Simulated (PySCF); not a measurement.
## Geometry relaxation, with input and output: SiNH₆F

The run: geometry relaxation of SiNH₆F. Method and program: PBE0-D3(BJ)/def2-TZVPD geometry optimisation, gas phase (PySCF 2.14.0).

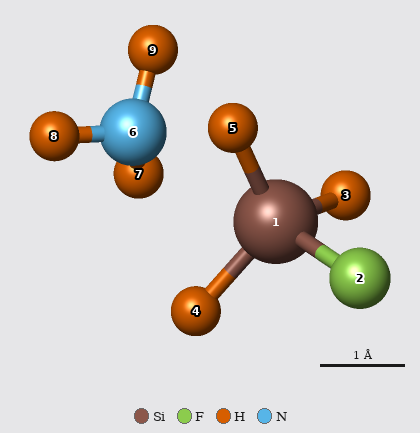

*The structure as given in the input (ball-and-stick view, seen at a tilt; atoms are numbered from 1 in the order of the input).*

### Input file
```
{"job": {"xc": "PBE0", "basis": "def2-TZVPD", "d3": "d3bj", "grid": 2, "kind": "geom", "shake": 0.01}, "charge": 0, "multiplicity": 1, "parts": [{"atoms": "0-4", "charge": 0, "multiplicity": 1}, {"atoms": "5-8", "charge": 0, "multiplicity": 1}]}
Si     0.199993     0.185912    -0.163704
F     -0.327264    -1.306690     0.144943
H      1.599776     0.064397    -0.042621
H     -0.298548     0.407198    -1.518435
H     -0.485822     0.952403     0.877817
N      0.982981     2.639205    -0.704149
H      1.662903     2.596480    -1.461037
H      0.231675     3.234030    -0.981274
H      1.436869     3.049983     0.123563
```

The first line tells a small driver script what to run in PySCF; the rest is the geometry in Å.

Run on 1 CPU thread, shared host.

Launched with:
```bash
OMP_NUM_THREADS=1 python <driver script> task.json out
```

### Output
```
step   0  E = -447.54553801  max force = 0.029392
step   1  E = -447.54883483  max force = 0.005202
step   2  E = -447.54921456  max force = 0.005048
step   3  E = -447.54943406  max force = 0.001334
step   4  E = -447.54945409  max force = 0.000968
step   5  E = -447.54946761  max force = 0.000466
step   6  E = -447.54947006  max force = 0.000200
optimisation converged
```

### Trajectory as extended XYZ (Å, eV, eV/Å), 7 frames, from step=0 to step=6
```
9
Properties=species:S:1:pos:R:3:forces:R:3 step=0 energy=-12178.33440
Si    0.2000    0.1859   -0.1637   -1.3440   0.1259  -0.1022
F    -0.3273   -1.3067    0.1449   -0.0653  -0.4713   0.0918
H     1.5998    0.0644   -0.0426    1.5114   0.0362   0.1221
H    -0.2985    0.4072   -1.5184   -0.0624   0.1777  -0.3945
H    -0.4858    0.9524    0.8778   -0.0361   0.3438   0.2106
N     0.9830    2.6392   -0.7042    0.9415  -0.4907   0.6872
H     1.6629    2.5965   -1.4610   -0.1641   0.1008   0.2293
H     0.2317    3.2340   -0.9813   -0.4924   0.4142  -0.1914
H     1.4369    3.0500    0.1236   -0.2884  -0.2367  -0.6528
9
Properties=species:S:1:pos:R:3:forces:R:3 step=1 energy=-12178.42411
Si    0.1593    0.2746   -0.2140    0.0541   0.0851   0.0464
F    -0.3329   -1.2437    0.1019   -0.0764   0.0529  -0.0232
H     1.6149    0.1684   -0.0789    0.2675  -0.1799   0.0534
H    -0.3262    0.5089   -1.5937   -0.0421  -0.0010  -0.0025
H    -0.5058    1.0780    0.8386   -0.0665  -0.0503  -0.0018
N     1.0152    2.5296   -0.6507   -0.2453  -0.0052  -0.1736
H     1.6592    2.5465   -1.4321    0.0138  -0.0070  -0.0092
H     0.2230    3.1143   -0.8901    0.0469   0.0753   0.0020
H     1.4796    2.9430    0.1454    0.0480   0.0302   0.1086
9
Properties=species:S:1:pos:R:3:forces:R:3 step=2 energy=-12178.43444
Si    0.2031    0.2643   -0.1975   -0.2596   0.1400  -0.1175
F    -0.3583   -1.2336    0.0943    0.0143  -0.0591   0.0229
H     1.6617    0.0838   -0.0457    0.0881   0.0752   0.0006
H    -0.2827    0.5150   -1.5769    0.0285  -0.0634   0.0162
H    -0.4739    1.0607    0.8539    0.0389  -0.0260   0.0259
N     0.9738    2.5509   -0.6718    0.1789  -0.1247   0.1022
H     1.6312    2.5526   -1.4431   -0.0195   0.0233  -0.0063
H     0.2107    3.1714   -0.9096   -0.0473   0.0119  -0.0092
H     1.4488    2.9352    0.1375   -0.0224   0.0229  -0.0349
9
Properties=species:S:1:pos:R:3:forces:R:3 step=3 energy=-12178.44041
Si    0.1870    0.2746   -0.2061   -0.0025   0.0686  -0.0168
F    -0.3508   -1.2308    0.0960   -0.0100  -0.0371   0.0072
H     1.6523    0.1159   -0.0572    0.0068   0.0041   0.0015
H    -0.3016    0.5068   -1.5857    0.0084  -0.0038  -0.0071
H    -0.4897    1.0632    0.8504    0.0063   0.0001   0.0086
N     0.9888    2.5398   -0.6632   -0.0058  -0.0388   0.0127
H     1.6400    2.5503   -1.4393    0.0047  -0.0010  -0.0063
H     0.2170    3.1514   -0.9006   -0.0097   0.0108  -0.0015
H     1.4608    2.9371    0.1407    0.0018  -0.0029   0.0017
9
Properties=species:S:1:pos:R:3:forces:R:3 step=4 energy=-12178.44096
Si    0.1882    0.2835   -0.2081    0.0225   0.0498  -0.0109
F    -0.3477   -1.2236    0.0943   -0.0087  -0.0190   0.0034
H     1.6540    0.1244   -0.0580   -0.0009  -0.0085   0.0034
H    -0.2991    0.5119   -1.5889   -0.0016  -0.0087  -0.0057
H    -0.4887    1.0693    0.8504   -0.0036  -0.0047   0.0074
N     0.9863    2.5314   -0.6616   -0.0059   0.0073  -0.0012
H     1.6372    2.5437   -1.4383    0.0008  -0.0084  -0.0035
H     0.2159    3.1460   -0.8979   -0.0044   0.0006   0.0009
H     1.4598    2.9287    0.1416    0.0018  -0.0085   0.0061
9
Properties=species:S:1:pos:R:3:forces:R:3 step=5 energy=-12178.44133
Si    0.1915    0.2946   -0.2111    0.0217   0.0151   0.0033
F    -0.3443   -1.2139    0.0921   -0.0057  -0.0100   0.0009
H     1.6569    0.1298   -0.0578   -0.0050  -0.0042   0.0006
H    -0.2961    0.5141   -1.5935   -0.0029  -0.0002  -0.0030
H    -0.4881    1.0743    0.8507   -0.0056  -0.0017   0.0001
N     0.9828    2.5252   -0.6600   -0.0005   0.0240  -0.0110
H     1.6326    2.5359   -1.4380   -0.0063  -0.0056   0.0055
H     0.2139    3.1432   -0.8941    0.0061  -0.0078   0.0043
H     1.4592    2.9189    0.1434   -0.0019  -0.0096  -0.0008
9
Properties=species:S:1:pos:R:3:forces:R:3 step=6 energy=-12178.44139
Si    0.1928    0.2976   -0.2114    0.0065   0.0001  -0.0025
F    -0.3436   -1.2114    0.0910   -0.0011  -0.0025   0.0008
H     1.6578    0.1309   -0.0565   -0.0020  -0.0005   0.0009
H    -0.2946    0.5152   -1.5944   -0.0016  -0.0001   0.0004
H    -0.4890    1.0750    0.8509   -0.0023   0.0014  -0.0018
N     0.9818    2.5243   -0.6604    0.0001   0.0103  -0.0002
H     1.6307    2.5339   -1.4390   -0.0029  -0.0021   0.0016
H     0.2134    3.1434   -0.8924    0.0033  -0.0032   0.0024
H     1.4597    2.9148    0.1436    0.0000  -0.0034  -0.0016
```

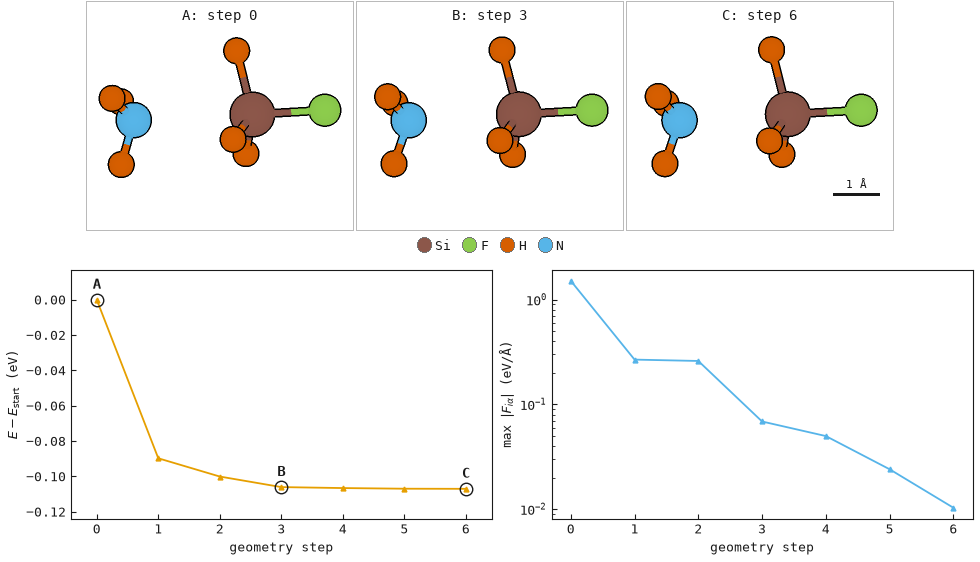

*Frames of the relaxation (ball-and-stick view, seen at a tilt) above the curves, on which the letters mark them (steps are counted from 0).*

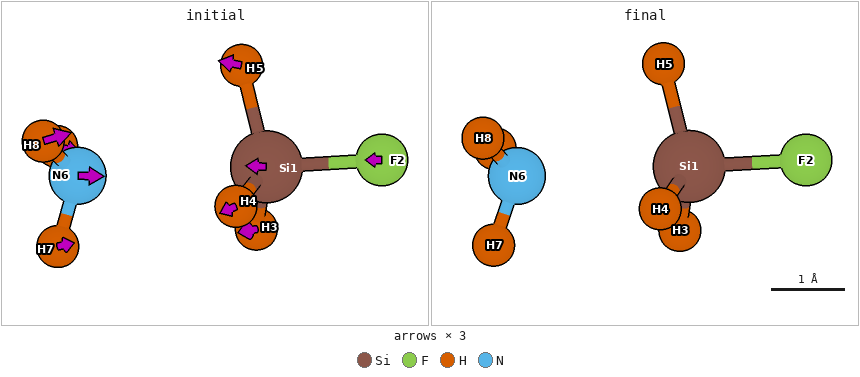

*Before (left) and after (right) the relaxation, at one scale (ball-and-stick view, seen at a tilt). The pink arrows give the displacements, magnified 3 times.*

The energy falls by 0.107 eV in 6 geometry steps. Largest force component: 1.5 eV/Å at the start, 0.01 eV/Å at the end. The atom that moves furthest after the best rigid fit is H8 (0.14 Å). Largest moves by element: H 0.14 Å, N 0.13 Å, Si 0.10 Å, F 0.08 Å. Distances before and after: Si1–H3 1.410 → 1.483 Å, Si1–H4 1.460 → 1.482 Å, Si1–F2 1.613 → 1.630 Å, N6–H8 0.998 → 1.014 Å. (Atoms are counted from 1 in the order of the input.)

### Results in brief

| quantity | value |
| --- | --- |
| outcome | converged |
| total energy | −447.549470 hartree |
| dipole moment | 5.27 D |
| point group | C3v |
| wall time | 48 s |
| peak memory | 0.69 GiB |

Hardware used: one thread of Arm Neoverse V1. The machine was shared with other jobs.
